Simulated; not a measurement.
## Run report: Sc, single-point calculation

The run: single-point calculation of Sc (2 atoms in the cell). Method and program: DFT, LDA, PAW with the program's default frozen-core files, scalar-relativistic, no spin polarisation.

It belongs to a series of runs on one base structure; here: bulk in the slab's orientation, PAW files.

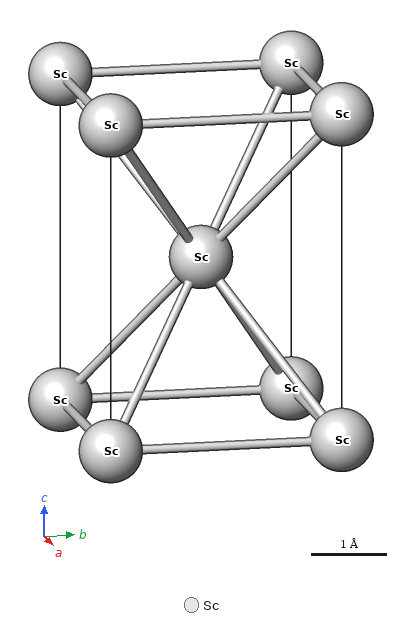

Fig. 1: The input geometry (ball-and-stick view of the cell of the calculation, seen slightly off an axis). An atom can appear more than once, as a periodic image. Near neighbours in the periodic cell (some may lie outside the picture): Sc has 12 Sc at 3.16 Å.

**Key numbers**

```csv
quantity,value
outcome,converged
space group (tolerance 0.01 Å),Fm-3m (225)
electrons treated,22
free energy,−4177.9631 eV
Fermi energy,10.192 eV
pressure,−0.01 GPa
largest force (length of the vector),under 0.001 eV/Å
hardware,"1 thread of Intel Xeon (Granite Rapids), 32 GiB of memory available, shared host"
wall time,2.2 s
peak memory,0.39 GiB
```

**Input file**
```yaml
crystal:
  lattice:
    - [2.2365547121, 2.2365547121, 0.0]
    - [-2.2365547121, 2.2365547121, 0.0]
    - [0.0, 0.0, 4.4731094241]
  atoms:
    - { symbol: Sc, position: [0.0, 0.0, 0.0] }
    - { symbol: Sc, position: [0.5, 0.5, 0.5] }
kpoints:
  mp_grid: { grid: [13, 13, 9] }
scf:
  occupations: { method: fermi_dirac, width: 0.05 }
hamiltonian:
  xc: lda
  pseudopotentials: { kind: paw }
output:
  forces: true
  stress: true
  eigenvalues: true
```

Command:
```bash
dft run input.yaml --threads 1 --pin off --max-ram 3584MiB --backend cpu --events-out ev --progress --plain --runs-dir out
```

**The program's output**
```
Engine: dft, x86_64-unknown-linux-gnu
Pseudopotentials: kind: paw
Pseudopotential: Sc, paw, valence charge 11, recommended cutoff 420 eV (normal), Sc.paw
Functional definition: SPW92
  exchange = slater_x
  correlation = pw_c
Crystal: 2 atoms, lattice volume = 44.751 Å³
Basis set: ecut = 420 eV, 855 PW (Γ)
Bands: 15, of which v1, the nominal top of the filled ones, is band 11 counted from 1 (10 counted from 0)
Symmetry: 32 space group operations
Space group: Fm-3m (ITA 225), of the structure as read, at distance tolerance 3.6e-5 Å
k-points: 140 of 1521
Non-local potential: Sc, projectors of the file, l = 0: 3, l = 1: 2, l = 2: 3, l = 3: 1
PAW form: soft (Blöchl's): semilocal exchange-correlation on the pseudo side does not see the compensation charge
PAW frozen core: Sc, regenerated for the run's functional, and the local potential with it (the file was generated under x = pbe(κ = 0.804, μ = 0.2195149727645171), c = pbe(β = 0.06672455060314922))
PAW one-centre angular grid: Sc, 590 points (default); XC on 64 Gauss nodes
Initial density: superposition of atomic densities (neutral atoms: chi_scale 0, normalization atom), corrected by the library's trained network
Initial wavefunctions: pseudopotential atomic-orbital guess
Functional: x = slater, c = lda
SCF iter   1: F=—  HF=-4177.963378 eV  |F-HF|=—  |Δ(HF+E_count)|=         —  Δρ=4.72e-3  dr2=4.80e-3  ethr=1.77e-3  ⟨swp⟩=4.1  Hψ=8963  notcnv=0
preconditioner: auto → none  [metal: Δε(μ)=0.024 eV  Ē_g=2.655 eV  σ=0.050 eV  W_gap=0.12  n_scr=6 (ndim 8)  ℏωp=13.6 eV  f_vac=0.000  D(μ)=3.05/eV (n_scr^D=36)  sad-step TF]
SCF iter   2: F=—  HF=-4177.962952 eV  |F-HF|=—  |Δ(HF+E_count)|=   4.26e-4  Δρ=2.72e-3  dr2=1.89e-3  ethr=2.18e-5  ⟨swp⟩=1.0  Hψ=3231  notcnv=0
SCF iter   3: F=—  HF=-4177.963095 eV  |F-HF|=—  |Δ(HF+E_count)|=   1.43e-4  Δρ=4.83e-4  dr2=6.98e-5  ethr=8.57e-6  ⟨swp⟩=1.4  Hψ=2174  notcnv=0
SCF iter   4: F=—  HF=-4177.963068 eV  |F-HF|=—  |Δ(HF+E_count)|=   2.71e-5  Δρ=4.92e-5  dr2=4.18e-7  ethr=3.17e-7  ⟨swp⟩=2.3  Hψ=3552  notcnv=0
iter 5 did not close the SCF: its close was put off for the readings that it lacked (scf_convergence_deferred on its scf_iter line)
SCF iter   5: F=-4177.963068 eV  HF=-4177.963068 eV  |F-HF|=3.31e-9  |Δ(HF+E_count)|=   7.28e-8  Δρ=4.42e-6  dr2=4.21e-9  ethr=1.90e-9  ⟨swp⟩=1.9  Hψ=3482  notcnv=0
SCF iter   6: F=-4177.963068 eV  HF=-4177.963068 eV  |F-HF|=5.46e-12  |Δ(HF+E_count)|=   1.92e-9  Δρ=5.32e-7  dr2=4.29e-11  ethr=1.91e-11  ⟨swp⟩=1.8  Hψ=6364  notcnv=0
SCF 1 converged in 6 iterations: F = -4177.963068 eV  dr2 = 4.29e-11
  greatest PAW one-centre occupation: 0.998 electrons in one spin orbital (limit 2), on the Sc atom at site 1 (counted from 0), in its partial waves of l = 0
```

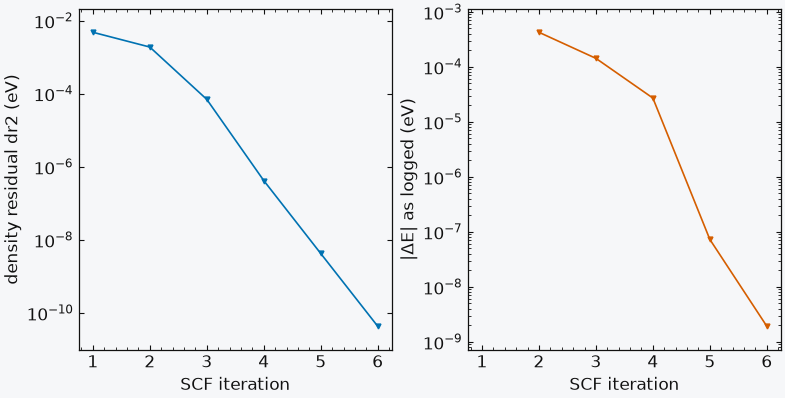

Fig. 2: Convergence of the self-consistent field: density residual dr2 and size of the energy change against the SCF iteration. The residual falls at every step.

```
SCF converged after 6 iterations
Free energy (F): -4177.963068 eV
Harris-Foulkes:  -4177.963068 eV  (|F-HF|=5.46e-12)
Internal energy: -4177.937213 eV  (E = F + TS)
E sigma→0 (E₀):  -4177.950141 eV
Entropy (-TS):   -0.025855 eV (-12.927 meV/atom)
Fermi energy:    10.191560 eV
--- Per-component energies (eV) ---
  E_band       = -308.925649
  E_kinetic    = 523.428317
  E_local      = -1613.612413  (includes V_loc(G=0)·N_el)
  E_nonlocal   = 175.307978
  E_hartree    = 549.329380
  E_xc         = -206.501082
  E_vxc        = -257.450271  (∫ρ·V_xc dr)
  E_paw        = -1820.612475  (= ΣΔE_a)
  E_vpaw       = -235.257946  (= ΣTr[D̂ρ^β])
  E_aug_tail   = 0.000020  (compensation charges beyond the density's cutoff)
  E_ewald      = -1785.886783
  E_core_change = 0.609846  (= ΣΔE_core)
  E_smearing   = -0.025855  (= −TS)
  E_closure    = 0.000000  (closes the sum)
  Σ components = -4177.963068   (vs F -4177.963068, Δ=0.00e0)
--- Forces (eV/Å), atoms counted from 1 ---
  atom   1  Sc     0.00000000    -0.00000000     0.00000000
  atom   2  Sc     0.00000000    -0.00000000     0.00000000
  max |Σ_I F_I| component: 4.61e-29 eV/Å
--- Stress (GPa, compression-positive) ---
        0.002895      -0.000000      -0.000000
        0.000000       0.002895       0.000000
       -0.000000       0.000000      -0.047777
  P = ⅓ Tr σ = -0.0140 GPa (-0.140 kbar)
--- Band table (eV; the first three rows and the last of 140) ---
  k-point 0: bands = ["-38.4957", "-38.3710", "-17.6397", "-17.3122", "-17.3122", "-17.1137", "-17.1137", "-17.1126", "4.8800", "8.4530", "9.3873", "11.8454", "11.8461", "11.8461", "12.5329"]
  k-point 1: bands = ["-38.4919", "-38.3748", "-17.6252", "-17.3063", "-17.3063", "-17.1300", "-17.1198", "-17.1198", "4.9944", "8.4280", "9.4446", "11.7450", "11.8985", "11.8985", "12.3125"]
  k-point 2: bands = ["-38.4811", "-38.3856", "-17.5830", "-17.2892", "-17.2892", "-17.1795", "-17.1372", "-17.1372", "5.3292", "8.2885", "9.6136", "11.4701", "11.8894", "12.0554", "12.0554"]
  k-point 139: bands = ["-38.3718", "-38.3715", "-17.5107", "-17.5030", "-17.4582", "-17.4463", "-17.3114", "-17.3096", "9.3855", "9.4031", "10.1706", "10.2239", "10.5996", "10.6587", "12.9495"]
```
